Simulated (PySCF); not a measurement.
## Electronic structure of C6H3F3OS in real space

Input

```
{"job": {"kind": "nmr", "xc": "PBE0", "basis": "pcSseg-1"}, "charge": 0, "multiplicity": 1}
F      2.508887     0.890860    -0.896569
C      2.042241     0.050901     0.031121
F      2.484988     0.472675     1.218679
F      2.651158    -1.129656    -0.195136
C      0.542183    -0.086270    -0.012628
C     -0.007165    -1.296317    -0.254074
O     -1.319352    -1.520365    -0.312013
C     -2.144186    -0.467678    -0.116625
C     -1.708533     0.777186     0.130331
C     -0.299662     1.075755     0.204478
S      0.259619     2.589438     0.506281
H      0.575778    -2.191670    -0.421947
H     -3.183465    -0.751780    -0.183330
H     -2.403170     1.586447     0.279265
```

Launched as:

```sh
OMP_NUM_THREADS=1 python probes_run.py task.json out
```

Geometry: GFN2-xTB.

All numbers below come from PySCF 2.14.0, PBE0/pcSseg-1, SCF density, gas phase, non-relativistic.

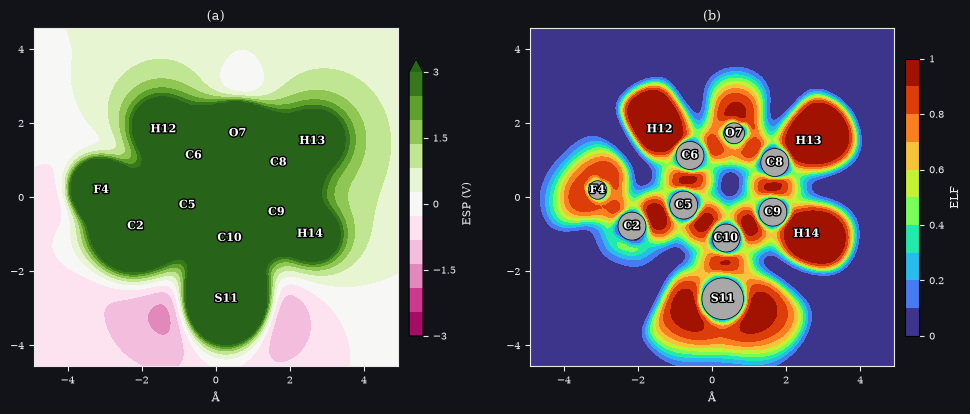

Figure 1. (a) molecular electrostatic potential; (b) electron localisation function on the plane of atoms O7, C6 and H12. Grey discs cover the atomic cores in the ELF map.

**What do the fields say about this system?**

- The plane passes through C, F, O, S and H nuclei.
- C–O (1.33 Å): the ELF peaks at about 0.90 between the atoms, as expected for a polar covalent bond.
- C–F (1.35 Å): the ELF peaks at about 0.85 between the atoms; a polar covalent bond.
- C–C (1.34 Å): the ELF peaks at about 0.95 between the atoms: a short, multiple covalent bond.
- C–S (1.64 Å): the ELF peaks at about 0.90 between the atoms (localised, covalent bonding).
- C–H (1.08 Å): the ELF climbs to about 1 towards the hydrogen, as it does in any bond to H: a covalent bond by its length.
- The ELF also peaks beside S11, F4 and O7, away from the bonds: lone-pair regions.
- In this plane, outside the dense part of the molecule, the potential is most negative (−1.5 V) near S11.

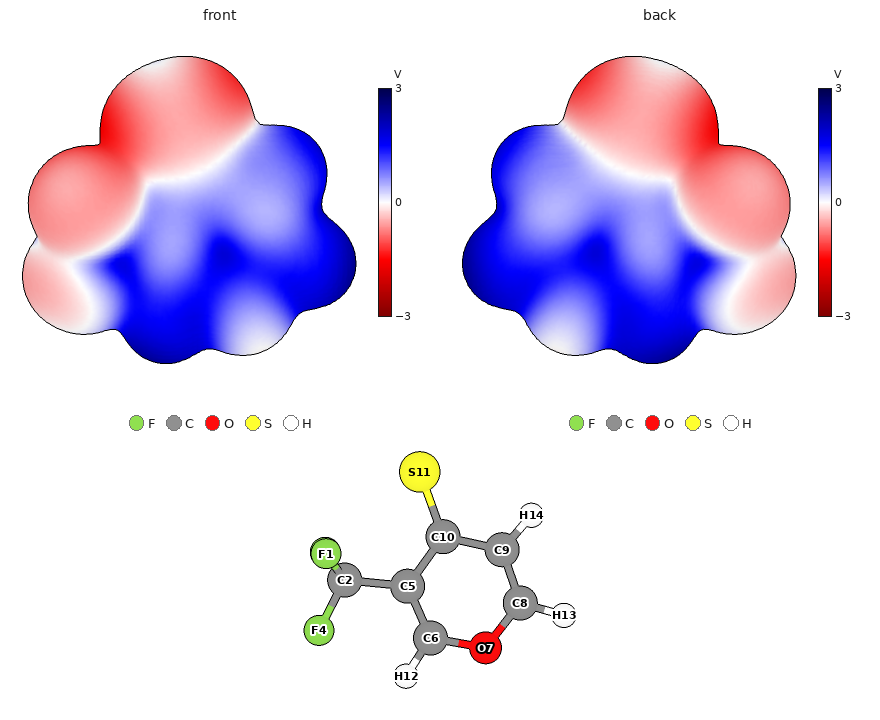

Figure 2. The molecular electrostatic potential painted on the density surface at 0.004 e/bohr³, seen from the front and from behind; red is negative and blue positive. The bare structure is drawn below in the same view.

**Where is the surface potential most negative and most positive?**

The most negative region (about −1.5 V) lies over S11, the most positive (about +2.4 V) over H12 and H13.

**How polar is the molecule by this calculation?**

Its dipole moment is 5.34 D.

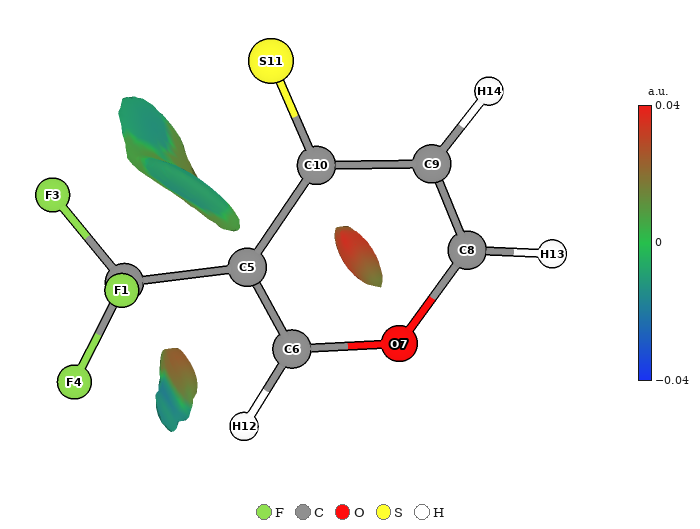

Figure 3. Non-covalent interaction (NCI) plot: the surface where the reduced density gradient is 0.6, for densities under 0.05 a.u., coloured by sign(λ₂)ρ; seen at a tilt.

**What holds or crowds the atoms apart from the covalent bonds?**

- Between F1 and C2 on one side and S11 and C10 on the other: a weak contact, attractive (blue-green) on one side and crowded (olive to red) on the other
- Between F4 and C2 on one side and C6 and H12 on the other: a weak contact, attractive (blue-green) on one side and crowded (olive to red) on the other
- Inside the ring or cage of C5, C6, O7, C8, C9 and C10: steric crowding (red)

Run time: the PBE0/pcSseg-1 NMR shielding run behind this (14 atoms in its input) took 30 s on one thread of AMD EPYC 9R45, with a peak memory of 0.95 GiB. The host was shared with other jobs.
